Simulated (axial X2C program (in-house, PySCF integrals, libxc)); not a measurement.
# Relativistic diatomic calculation for OsGa

OsGa, single determinant with M_S = 3/2 and |Λ| = 0. Level asked for: PBE0, spin-free X2C-1e, Os dyall-cv3z, Ga dyall-cv3z (cores contracted) (axial X2C program (in-house, PySCF integrals, libxc)).

## Input file
```
{"zs": [76, 31], "q": 0, "bas": ["dyall-cv3z", "dyall-cv3z"], "levels": ["PBE0", "HF", "B3LYP"], "cc": true, "r0": 2.53, "thr": -1.0, "nmax": 90, "npts": 10, "nst": 2, "ntry": 6}
```

The line is the task of a batch: nuclear charges, charge, bases, the levels to run, a first guess of the distance and further settings. This report covers PBE0 without spin-orbit coupling. The log is that of the reference distance 2.426 Å, started from orbitals converged before.

Hardware: 1 thread of Intel Xeon @ 2.80GHz (Skylake/Cascade Lake), 24 GiB of memory available, shared host.

The run was one of a batch that the task file lists, launched with:
```bash
python <driver script> task.json out
```

## Output
```
spin-free X2C-1e  PBE0
basis functions 286  fitting functions 1506  grid points 5800
iter        total energy     max residual
   1     -19199.171516646     2.50e-05
   2     -19199.171516660     2.84e-05
   3     -19199.171516671     2.19e-05
   4     -19199.171516674     1.69e-05
converged
one-electron -27405.04193366  Coulomb 8112.50121991  exact exchange -103.44504236  xc functional -317.09404949  nuclear repulsion 513.90828892
```

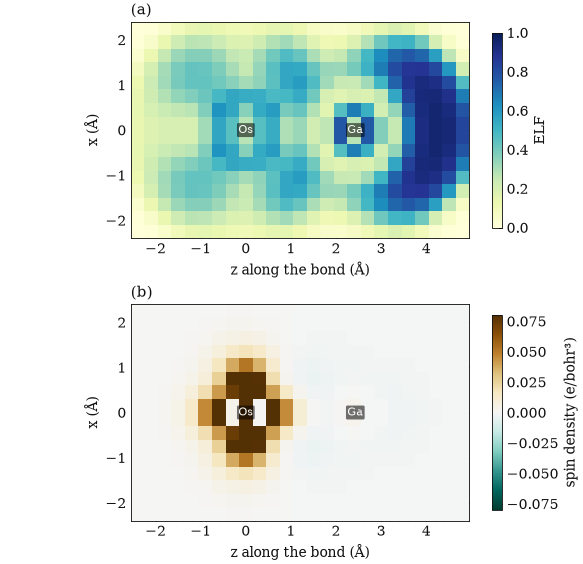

Figure 1. (a) electron localisation function; (b) spin density, in a plane that holds the axis, at 2.43 Å, on points 0.3 Å apart (one half computed, the other mirrored); the structure near the nuclei is finer than these points.

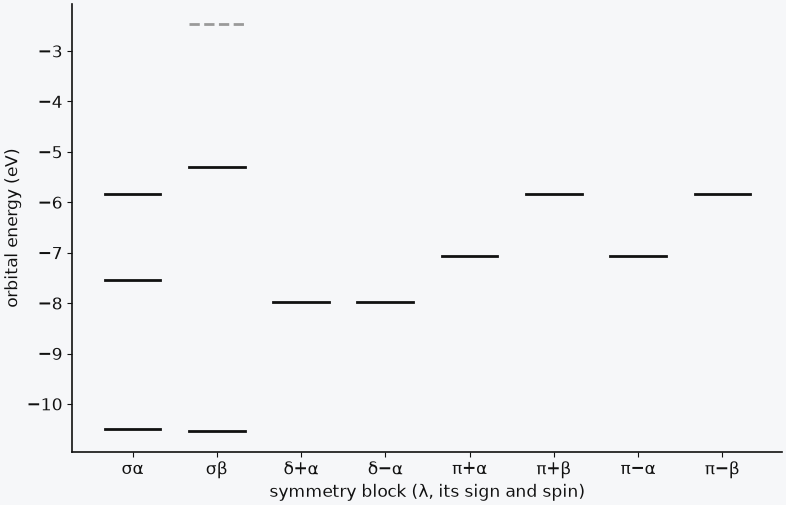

Figure 2. Orbital energies near the frontier at 2.43 Å, filled (solid) and empty (dashed); a label such as π−α means λ = −1 and α spin. The highest filled orbital (σβ; 48 % Ga p, 30 % Os s) lies at −5.29 eV, the lowest empty one (σβ; 61 % Os d, 27 % Os s) at −2.47 eV.

## What the run reported

```
                    quantity                                        value
                     outcome  not converged in a step after the SCF shown
largest ⟨S²⟩ along the curve                                         3.83
                   wall time                                        1.2 s
                 peak memory                                     0.79 GiB
```

## Diagnosis

The SCF whose log is shown converged, but a later step did not. The run therefore gave no full result.
